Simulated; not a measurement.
**Geometry relaxation of Ge₂H₄BrF₃**

The run: geometry relaxation of Ge₂H₄BrF₃. Method and program: RKS PBE/def2-SVP.

The input holds or restrains some coordinates. It belongs to a series of runs on one base structure; here: pulled along the bonds that form and break, towards end A. Figures and captions count atoms from 1; the log counts them from 0 in places.

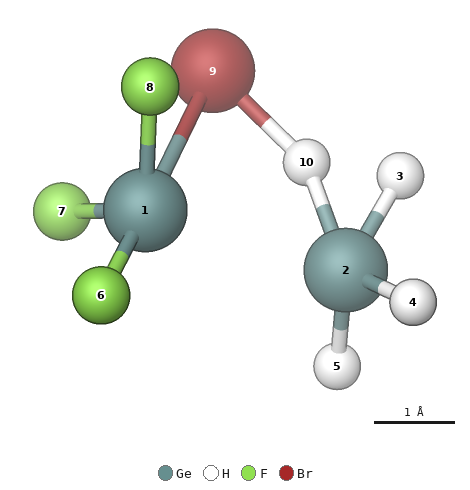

*The starting structure (ball-and-stick view, seen at a tilt; atoms are numbered from 1 in the order of the input). Sticks mark near contacts.*

Bond lengths as drawn: Br–Ge 2.70 Å, Br–H 1.67 Å, F–Ge 1.68 Å and Ge–H 1.55 to 1.65 Å.

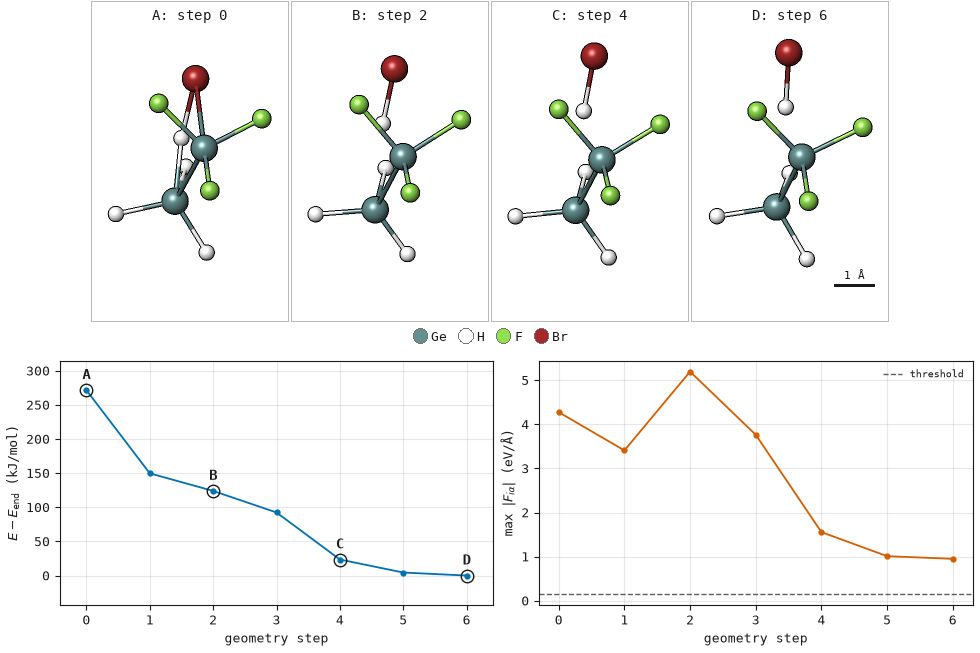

*Frames of the restrained relaxation (ball-and-stick view, seen at an oblique angle) above the curves, on which the letters mark them (the first geometry is step 0 here and step 1 in the log).*

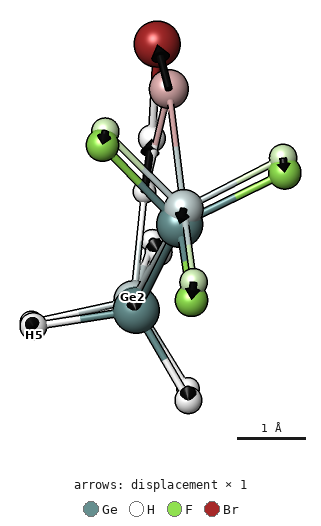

*Start (faint) and end (solid) with the displacements as black arrows, at true length (ball-and-stick view, seen at an oblique angle). The two geometries are laid on each other by the best rigid fit.*

The energy falls by 271.6 kJ/mol in 6 geometry steps. Largest force component: 4.3 eV/Å at the start, 0.95 eV/Å at the end. The largest move after the best rigid fit is that of H10, 0.92 Å. By element the largest moves are H 0.92 Å, Br 0.84 Å, Ge 0.28 Å, F 0.27 Å. Among the contacts that change: Ge2–H10 1.648 → 2.753 Å, Ge1–Br9 2.700 → 3.605 Å, Ge1–Ge2 2.750 → 2.410 Å, Br9–H10 1.665 → 1.506 Å. Bonds break: Ge1–Br9 (2.70 → 3.61 Å), Ge2–H10 (1.65 → 2.75 Å). Among the angles that change: Ge2–Ge1–F7 109.5° → 116.7°, F6–Ge1–F7 109.5° → 104.5°, F6–Ge1–F8 109.5° → 104.6°. (Atoms are counted from 1 in the order of the input.)

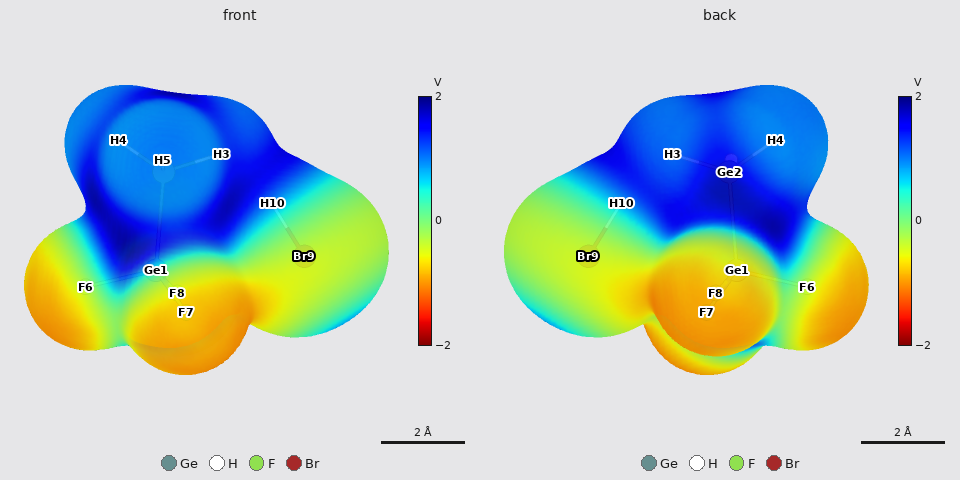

*The molecular electrostatic potential painted on the density surface at 0.002 e/bohr³, seen face on and from behind; red is negative and blue positive.*

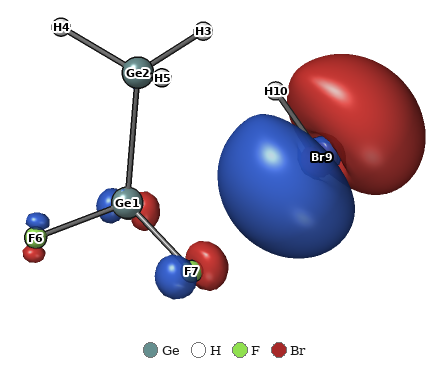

*The HOMO−1 at ±0.1 Å⁻³ᐟ² (red and blue are the two phases), seen at an oblique angle.*

Its energy is −7.27 eV.

The input that produced these results follows, with the program's output.

## Input file
```yaml
crystal:
  periodic: [false, false, false]
  atoms:
    - { symbol: Ge, position_ang: [0.0, 0.0, 0.0] }
    - { symbol: Ge, position_ang: [0.0, 0.0, 2.75] }
    - { symbol: H, position_ang: [-1.3958, -0.4318, 3.2674] }
    - { symbol: H, position_ang: [1.0719, -0.9929, 3.2674] }
    - { symbol: H, position_ang: [0.324, 1.4247, 3.2674] }
    - { symbol: F, position_ang: [1.5842, 0.0, -0.5594] }
    - { symbol: F, position_ang: [-0.7913, 1.3709, -0.5594] }
    - { symbol: F, position_ang: [-0.7913, -1.3709, -0.5594] }
    - { symbol: Br, position_ang: [-2.5623, 0.0, 0.8514] }
    - { symbol: H, position_ang: [-1.542, 0.0, 2.1674] }
basis:
  gaussian: { orbitals: def2-SVP }
hamiltonian:
  xc: pbe
relax:
  f_tol: 0.15
  max_steps: 25
  restrain:
    - { distance: [0, 8], at: 3.6, k: 30.0 }
    - { distance: [9, 1], at: 2.75, k: 30.0 }
    - { distance: [0, 1], at: 2.4, k: 30.0 }
    - { distance: [9, 8], at: 1.55, k: 30.0 }
output:
  orbitals: {}
```

Command:
```bash
dft run input.yaml --threads 4 --pin off --max-ram 5120MiB --backend cpu --events-out ev --progress --plain --runs-dir out
```

## Log
```
The last accepted step is kept in [file] (removed where the run ends without a failure and the disk answers)
Engine: dft, aarch64-unknown-linux-gnu
Functional definition: PBE
  parameter kappa = 0.804
  parameter beta = 0.06672455060314922
  exchange = pbe_x(kappa = kappa, mu = beta*pi^2/3)
  correlation = pbe_c(beta = beta)
1723 factors; their error is unknown
mean field evaluation 1: about -191228.8130 eV, gradient 6.2e1 eV
mean field evaluation 2: about -191206.4112 eV, gradient 1.4e2 eV
mean field evaluation 4: about -191234.1690 eV, gradient 6.7e0 eV
mean field evaluation 8: about -191234.2968 eV, gradient 2.3e-1 eV
mean field evaluation 16: about -191234.1520 eV, gradient 7.0e-4 eV
mean field -191234.15197258 eV, -7027.7254618284 hartree, gradient 4.9e-5 eV, S^2 0.000000; 0 other end points of the search recorded, 0 dependent functions left out
the calculation of the forces begins
reference -191234.15201122 eV, -7027.7254632484 hartree; 65, 65 occupied and 93, 93 virtual orbitals, 1723 factors
relax step   1: F+E_penalty+E_count = -191234.15197258 eV  Δ(F+E_penalty+E_count) = +0.000e0 eV  max|allowed force component| = 4.276e0 eV/Å  E_restraint = 32.38842285 eV  max|allowed force component, restraints' pulls added| = 3.646e1 eV/Å  Δτ_max = 0.0000 Å  (29 SCF iters, accepted)
  distance Ge 0 - Br 8 = 2.7000 Å
  distance H 9 - Ge 1 = 1.6484 Å
  distance Ge 0 - Ge 1 = 2.7500 Å
  distance H 9 - Br 8 = 1.6652 Å
these checks for a lower state are left out or cut short: starts, cluster_reference, orbital_swaps, neighbouring_geometries, increment
1723 factors; their error is unknown
mean field -191235.41472160 eV, -7027.7718669990 hartree, gradient 1.3e-5 eV, S^2 0.000000; 0 other end points of the search recorded, 0 dependent functions left out
the calculation of the forces begins
reference -191235.41476054 eV, -7027.7718684302 hartree; 65, 65 occupied and 93, 93 virtual orbitals, 1723 factors
relax step   2: F+E_penalty+E_count = -191235.41472160 eV  Δ(F+E_penalty+E_count) = -1.263e0 eV  max|allowed force component| = 3.408e0 eV/Å  E_restraint = 16.07090822 eV  max|allowed force component, restraints' pulls added| = 2.380e1 eV/Å  Δτ_max = 0.1948 Å  (34 SCF iters, accepted)
  distance Ge 0 - Br 8 = 2.9650 Å
  distance H 9 - Ge 1 = 1.9845 Å
  distance Ge 0 - Ge 1 = 2.6865 Å
  distance H 9 - Br 8 = 1.5618 Å
these checks for a lower state are left out or cut short: starts, cluster_reference, orbital_swaps, neighbouring_geometries, increment
1723 factors; their error is unknown
mean field evaluation 32: about -191235.6818 eV, gradient 2.6e-5 eV
mean field -191235.68176775 eV, -7027.7816807643 hartree, gradient 1.1e-5 eV, S^2 0.000000; 0 other end points of the search recorded, 0 dependent functions left out
the calculation of the forces begins
reference -191235.68180702 eV, -7027.7816822073 hartree; 65, 65 occupied and 93, 93 virtual orbitals, 1723 factors
relax step   3: F+E_penalty+E_count = -191235.68176775 eV  Δ(F+E_penalty+E_count) = -2.670e-1 eV  max|allowed force component| = 5.195e0 eV/Å  E_restraint = 5.96561250 eV  max|allowed force component, restraints' pulls added| = 1.308e1 eV/Å  Δτ_max = 0.1946 Å  (36 SCF iters, accepted)
  distance Ge 0 - Br 8 = 3.2088 Å
  distance H 9 - Ge 1 = 2.2951 Å
  distance Ge 0 - Ge 1 = 2.5862 Å
  distance H 9 - Br 8 = 1.4946 Å
these checks for a lower state are left out or cut short: starts, cluster_reference, orbital_swaps, neighbouring_geometries, increment
1723 factors; their error is unknown
mean field -191236.00898968 eV, -7027.7937059481 hartree, gradient 1.9e-5 eV, S^2 0.000000; 0 other end points of the search recorded, 0 dependent functions left out
the calculation of the forces begins
reference -191236.00902910 eV, -7027.7937073969 hartree; 65, 65 occupied and 93, 93 virtual orbitals, 1723 factors
relax step   4: F+E_penalty+E_count = -191236.00898968 eV  Δ(F+E_penalty+E_count) = -3.272e-1 eV  max|allowed force component| = 3.763e0 eV/Å  E_restraint = 1.14015297 eV  max|allowed force component, restraints' pulls added| = 6.141e0 eV/Å  Δτ_max = 0.1949 Å  (30 SCF iters, accepted)
  distance Ge 0 - Br 8 = 3.4382 Å
  distance H 9 - Ge 1 = 2.5519 Å
  distance Ge 0 - Ge 1 = 2.4820 Å
  distance H 9 - Br 8 = 1.4881 Å
these checks for a lower state are left out or cut short: starts, cluster_reference, orbital_swaps, neighbouring_geometries, increment
1723 factors; their error is unknown
mean field -191236.72328365 eV, -7027.8199557676 hartree, gradient 1.7e-5 eV, S^2 0.000000; 0 other end points of the search recorded, 0 dependent functions left out
the calculation of the forces begins
reference -191236.72332326 eV, -7027.8199572231 hartree; 65, 65 occupied and 93, 93 virtual orbitals, 1723 factors
relax step   5: F+E_penalty+E_count = -191236.72328365 eV  Δ(F+E_penalty+E_count) = -7.143e-1 eV  max|allowed force component| = 1.555e0 eV/Å  E_restraint = 0.08133089 eV  max|allowed force component, restraints' pulls added| = 1.331e0 eV/Å  Δτ_max = 0.1991 Å  (29 SCF iters, accepted)
  distance Ge 0 - Br 8 = 3.5844 Å
  distance H 9 - Ge 1 = 2.7038 Å
  distance Ge 0 - Ge 1 = 2.4324 Å
  distance H 9 - Br 8 = 1.5053 Å
these checks for a lower state are left out or cut short: starts, cluster_reference, orbital_swaps, neighbouring_geometries, increment
1723 factors; their error is unknown
mean field -191236.92082735 eV, -7027.8272153645 hartree, gradient 1.8e-5 eV, S^2 0.000000; 0 other end points of the search recorded, 0 dependent functions left out
the calculation of the forces begins
reference -191236.92086694 eV, -7027.8272168195 hartree; 65, 65 occupied and 93, 93 virtual orbitals, 1723 factors
relax step   6: F+E_penalty+E_count = -191236.92082735 eV  Δ(F+E_penalty+E_count) = -1.975e-1 eV  max|allowed force component| = 1.010e0 eV/Å  E_restraint = 0.03059307 eV  max|allowed force component, restraints' pulls added| = 5.085e-1 eV/Å  Δτ_max = 0.1949 Å  (29 SCF iters, accepted)
  distance Ge 0 - Br 8 = 3.6080 Å
  distance H 9 - Ge 1 = 2.7450 Å
  distance Ge 0 - Ge 1 = 2.4164 Å
  distance H 9 - Br 8 = 1.5090 Å
these checks for a lower state are left out or cut short: starts, cluster_reference, orbital_swaps, neighbouring_geometries, increment
1723 factors; their error is unknown
mean field -191236.96678624 eV, -7027.8289043225 hartree, gradient 1.1e-5 eV, S^2 0.000000; 0 other end points of the search recorded, 0 dependent functions left out
the calculation of the forces begins
reference -191236.96682574 eV, -7027.8289057742 hartree; 65, 65 occupied and 93, 93 virtual orbitals, 1723 factors
relax step   7: F+E_penalty+E_count = -191236.96678624 eV  Δ(F+E_penalty+E_count) = -4.596e-2 eV  max|allowed force component| = 9.497e-1 eV/Å  E_restraint = 0.03144424 eV  max|allowed force component, restraints' pulls added| = 1.347e-1 eV/Å  Δτ_max = 0.1301 Å  (30 SCF iters, accepted)
  distance Ge 0 - Br 8 = 3.6052 Å
  distance H 9 - Ge 1 = 2.7526 Å
  distance Ge 0 - Ge 1 = 2.4097 Å
  distance H 9 - Br 8 = 1.5056 Å
1723 factors; their error is unknown
mean field evaluation 64: about -191237.1113 eV, gradient 8.2e-2 eV
mean field -191236.96678624 eV, -7027.8289043225 hartree, gradient 1.1e-5 eV, S^2 0.000000; 1 other end points of the search recorded, 0 dependent functions left out
the calculation of the forces begins
reference -191236.96682574 eV, -7027.8289057742 hartree; 65, 65 occupied and 93, 93 virtual orbitals, 1723 factors
Total energy: -191236.96682574 eV, -7027.8289057742 hartree
Atom 0 at     0.146344     0.005235     0.210594 Å, force     0.140216    -0.063737    -0.191265 eV/Å
Atom 1 at     0.245086    -0.007409     2.618208 Å, force     0.011083     0.107186     0.347279 eV/Å
Atom 2 at    -1.136746    -0.497692     3.134572 Å, force     0.018541    -0.017710     0.072241 eV/Å
Atom 3 at     1.348584    -0.959201     3.133862 Å, force    -0.015333     0.003896    -0.100701 eV/Å
Atom 4 at     0.482867     1.442623     3.100361 Å, force    -0.005173    -0.031888    -0.012875 eV/Å
Atom 5 at     1.792361    -0.013681    -0.371024 Å, force     0.056944     0.020196    -0.077174 eV/Å
Atom 6 at    -0.563054     1.409289    -0.535871 Å, force     0.036301    -0.041275    -0.021078 eV/Å
Atom 7 at    -0.578822    -1.419139    -0.481329 Å, force    -0.003282     0.026376    -0.053980 eV/Å
Atom 8 at    -3.377836     0.145129     0.957677 Å, force     0.624885    -0.170954     0.949704 eV/Å
Atom 9 at    -2.461383    -0.105154     2.125751 Å, force    -0.864181     0.167911    -0.912150 eV/Å
Dipole moment:     0.101963    -0.017486     0.855614 e Å
```

## Trajectory as extended XYZ (Å, eV, eV/Å), 7 frames, from step=1 to step=7
```
10
Properties=species:S:1:pos:R:3:forces:R:3 step=1 energy=-191234.15197
Ge    0.0000    0.0000    0.0000   -0.2796  -0.0383   4.2757
Ge    0.0000    0.0000    2.7500    3.9418   0.4140  -0.7974
H    -1.3958   -0.4318    3.2674   -0.0826  -0.2211   0.7051
H     1.0719   -0.9929    3.2674   -0.1452  -0.1191   0.1723
H     0.3240    1.4247    3.2674   -0.1893  -0.0523   0.0647
F     1.5842    0.0000   -0.5594    1.9834   0.0096  -0.9805
F    -0.7913    1.3709   -0.5594    0.2166   2.3781  -1.5981
F    -0.7913   -1.3709   -0.5594    0.2014  -2.4045  -1.6279
Br   -2.5623    0.0000    0.8514   -2.2151   0.2133   1.7051
H    -1.5420    0.0000    2.1674   -3.4313  -0.1798  -1.9189
10
Properties=species:S:1:pos:R:3:forces:R:3 step=2 energy=-191235.41472
Ge    0.0974   -0.0003    0.0440   -3.4079  -0.0183   3.3085
Ge    0.1572    0.0028    2.7298   -1.0068   0.5818  -1.1937
H    -1.3776   -0.4281    3.2655    1.3669   0.2125  -0.1807
H     1.0816   -1.0017    3.2732    1.0090  -0.9694   0.5888
H     0.3256    1.4275    3.2691    0.1625   0.1955   0.0474
F     1.6217    0.0001   -0.5753    3.2400   0.0055  -1.5215
F    -0.7731    1.3693   -0.5608    0.6932   0.6788  -0.5803
F    -0.7732   -1.3696   -0.5610    0.6837  -0.6920  -0.5847
Br   -2.7382    0.0018    0.9103   -0.9444   0.1705   1.1178
H    -1.7240   -0.0019    2.0979   -1.7962  -0.1649  -1.0016
10
Properties=species:S:1:pos:R:3:forces:R:3 step=3 energy=-191235.68177
Ge    0.1901   -0.0003    0.1048   -5.1951   0.0001   1.8014
Ge    0.2923    0.0120    2.6889   -3.1070   0.8500  -0.8231
H    -1.3485   -0.4221    3.2553    1.9694   0.3584  -0.6384
H     1.1031   -1.0195    3.2829    1.4659  -1.3876   0.7964
H     0.3312    1.4313    3.2685    0.3822   0.1934  -0.0451
F     1.6683    0.0001   -0.5970    3.5114   0.0000  -1.7271
F    -0.7583    1.3592   -0.5565    1.2267  -0.3840   0.2433
F    -0.7585   -1.3595   -0.5566    1.2191   0.3778   0.2479
Br   -2.9074    0.0039    0.9426   -0.6460   0.1220   0.4940
H    -1.9149   -0.0050    2.0599   -0.8266  -0.1300  -0.3495
10
Properties=species:S:1:pos:R:3:forces:R:3 step=4 energy=-191236.00899
Ge    0.2446    0.0004    0.1625   -3.7625   0.0020  -0.2175
Ge    0.3783    0.0261    2.6408   -3.2306   0.4225   0.2372
H    -1.2838   -0.4107    3.2279    1.9354   0.3859  -0.8733
H     1.1364   -1.0461    3.2964    1.1139  -0.8935   0.4785
H     0.3476    1.4354    3.2630    0.4856   0.1081  -0.1548
F     1.7285   -0.0001   -0.6263    1.7893  -0.0056  -0.8446
F    -0.7233    1.3408   -0.5383    1.2209  -0.5729   0.6165
F    -0.7238   -1.3405   -0.5377    1.2251   0.5783   0.6262
Br   -3.1021    0.0072    0.9501   -0.1706   0.0739   0.4962
H    -2.1050   -0.0125    2.0545   -0.6066  -0.0988  -0.3644
10
Properties=species:S:1:pos:R:3:forces:R:3 step=5 energy=-191236.72328
Ge    0.2293    0.0017    0.2011   -1.0371  -0.0119  -0.6530
Ge    0.3431    0.0163    2.6308   -1.5552   0.1240   0.6492
H    -1.1557   -0.3914    3.1355    0.7714   0.1118  -0.4363
H     1.1996   -1.0522    3.2841    0.5282  -0.1854   0.0101
H     0.4170    1.4426    3.2310    0.3747  -0.0342  -0.1943
F     1.7571   -0.0013   -0.6099    0.4065   0.0018  -0.0509
F    -0.6548    1.3497   -0.4923    0.4683  -0.0378   0.2971
F    -0.6559   -1.3468   -0.4907    0.4710   0.0414   0.3043
Br   -3.2802    0.0145    0.9299    0.4182   0.0104   0.8855
H    -2.3021   -0.0331    2.0733   -0.8461  -0.0201  -0.8118
10
Properties=species:S:1:pos:R:3:forces:R:3 step=6 energy=-191236.92083
Ge    0.1715   -0.0015    0.2476    0.1114   0.0111  -0.4961
Ge    0.2488    0.0054    2.6627    0.3785   0.1908   0.3415
H    -1.1849   -0.4509    3.0802    0.1844   0.0705   0.1761
H     1.3338   -1.0008    3.1692   -0.2679   0.1608  -0.1145
H     0.5873    1.4664    3.1393   -0.1999  -0.4313  -0.1110
F     1.7708   -0.0016   -0.4625   -0.0501   0.0067   0.0907
F    -0.6098    1.3882   -0.4559    0.0975   0.0549   0.0328
F    -0.6115   -1.3882   -0.4593    0.0883  -0.0671   0.0457
Br   -3.3771    0.0291    0.8989    0.6049  -0.0319   1.0104
H    -2.4316   -0.0460    2.0726   -0.9472   0.0355  -0.9755
10
Properties=species:S:1:pos:R:3:forces:R:3 step=7 energy=-191236.96679
Ge    0.1463    0.0052    0.2106    0.1402  -0.0637  -0.1913
Ge    0.2451   -0.0074    2.6182    0.0111   0.1072   0.3473
H    -1.1367   -0.4977    3.1346    0.0185  -0.0177   0.0722
H     1.3486   -0.9592    3.1339   -0.0153   0.0039  -0.1007
H     0.4829    1.4426    3.1004   -0.0052  -0.0319  -0.0129
F     1.7924   -0.0137   -0.3710    0.0569   0.0202  -0.0772
F    -0.5631    1.4093   -0.5359    0.0363  -0.0413  -0.0211
F    -0.5788   -1.4191   -0.4813   -0.0033   0.0264  -0.0540
Br   -3.3778    0.1451    0.9577    0.6249  -0.1710   0.9497
H    -2.4614   -0.1052    2.1258   -0.8642   0.1679  -0.9122
```

## Results in brief

```json
{"quantity": "outcome", "value": "converged under the restraints of the input"}
{"quantity": "total energy", "value": "−191236.9668 eV"}
{"quantity": "mean-field energy", "value": "−191236.9668 eV"}
{"quantity": "largest force (length of the vector) at the end, held atoms and coordinates included", "value": "1.268 eV/Å"}
{"quantity": "hardware", "value": "4 threads of Arm Neoverse V1, 24 GiB of memory available, shared host"}
{"quantity": "wall time", "value": "18 s (CPU time 68 s)"}
{"quantity": "peak memory", "value": "0.27 GiB"}
```
